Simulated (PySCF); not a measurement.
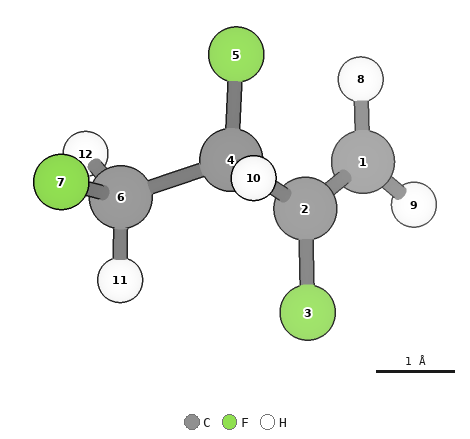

**Figure 1.** The structure as given in the input (ball-and-stick view, seen at a tilt; atoms are numbered from 1 in the order of the input). Bond lengths as drawn: C–C 1.32 to 1.53 Å, C–F 1.35 to 1.37 Å and C–H 1.07 to 1.10 Å.

C$_{4}$H$_{5}$F$_{3}$ (charge +4): excited-state calculation

- system: C$_{4}$H$_{5}$F$_{3}$, charge +4
- method: TDDFT OPBE/def2-SVPD, vertical, gas phase, core orbitals frozen in the response (PySCF 2.14.0)

The run did not end well. The geometry comes from this level: GFN2-xTB.

Input file
```
{"job": {"kind": "uv", "xc": "OPBE", "basis": "def2-SVPD", "nstates": 6, "ntriplets": 5, "tda": false, "scf": {"guess": "1e", "max_cycle": 97}}, "charge": 4, "multiplicity": 1}
C      1.949491    -0.228348    -0.525792
C      0.809617    -0.555440     0.046116
F      0.477988    -1.850653     0.251362
C     -0.265447     0.373542     0.545455
F      0.153395     1.671205     0.383302
C     -1.581574     0.149360    -0.204603
F     -2.635316     0.637609     0.517196
H      2.202062     0.803485    -0.678760
H      2.650142    -0.980355    -0.838657
H     -0.432647     0.224645     1.622185
H     -1.759101    -0.921154    -0.347230
H     -1.567411     0.675418    -1.164213
```

The first line tells a small driver script what to run in PySCF; the rest is the geometry in Å.

Run on 1 CPU thread, shared host.

Command:
```bash
OMP_NUM_THREADS=1 python <driver script> task.json out
```

Output
```
final grid: 106504 points
cycle   1  E = -334.8424917833  dE =  7.283e+01  |g| = 1.223e+01  |ddm| = 1.459e+02
cycle   2  E = -403.3622782498  dE = -6.852e+01  |g| = 1.060e+01  |ddm| = 1.856e+02
cycle   3  E = -439.8512402796  dE = -3.649e+01  |g| = 5.438e+00  |ddm| = 5.092e+01
cycle   4  E = -433.4236069161  dE =  6.428e+00  |g| = 5.618e+00  |ddm| = 1.680e+01
cycle   5  E = -441.1163984293  dE = -7.693e+00  |g| = 5.842e+00  |ddm| = 1.114e+01
cycle   6  E = -448.3308065499  dE = -7.214e+00  |g| = 3.306e+00  |ddm| = 6.168e+00
cycle   7  E = -448.0873932783  dE =  2.434e-01  |g| = 3.071e+00  |ddm| = 5.219e+00
cycle   8  E = -446.0792949901  dE =  2.008e+00  |g| = 3.872e+00  |ddm| = 4.400e+00
cycle   9  E = -449.3012889700  dE = -3.222e+00  |g| = 2.340e+00  |ddm| = 4.681e+00
cycle  10  E = -449.7207085992  dE = -4.194e-01  |g| = 1.914e+00  |ddm| = 4.304e+00
[... 77 cycles left out ...]
cycle  88  E = -451.3968989348  dE = -1.903e-03  |g| = 2.362e-01  |ddm| = 2.293e+00
cycle  89  E = -451.3635709591  dE =  3.333e-02  |g| = 3.796e-01  |ddm| = 1.516e+00
cycle  90  E = -451.3616013018  dE =  1.970e-03  |g| = 3.604e-01  |ddm| = 2.076e+00
cycle  91  E = -451.3529447026  dE =  8.657e-03  |g| = 4.017e-01  |ddm| = 1.653e+00
cycle  92  E = -451.3980719780  dE = -4.513e-02  |g| = 2.066e-01  |ddm| = 5.510e-01
cycle  93  E = -451.3950889854  dE =  2.983e-03  |g| = 2.388e-01  |ddm| = 1.860e+00
cycle  94  E = -451.3642711980  dE =  3.082e-02  |g| = 3.745e-01  |ddm| = 1.143e+00
cycle  95  E = -451.3801853462  dE = -1.591e-02  |g| = 2.715e-01  |ddm| = 4.056e-01
cycle  96  E = -451.3662291850  dE =  1.396e-02  |g| = 3.635e-01  |ddm| = 1.461e+00
cycle  97  E = -451.3859108217  dE = -1.968e-02  |g| = 2.501e-01  |ddm| = 7.345e-01
SCF not converged, last energy = -451.3859108217
```

What the run reported

| quantity | value |
| --- | --- |
| outcome | not converged |
| total energy | −451.385911 hartree |
| HOMO | −33.89 eV |
| LUMO | −33.80 eV |
| wall time | 2.2 min |
| peak memory | 0.51 GiB |

Some settings of this run were drawn to be unusual or wrong. The run did not converge. At least one of its steps failed, so the values that rest on that step are not results.

Hardware: one thread of AMD EPYC 7B13. The machine was shared with other jobs.
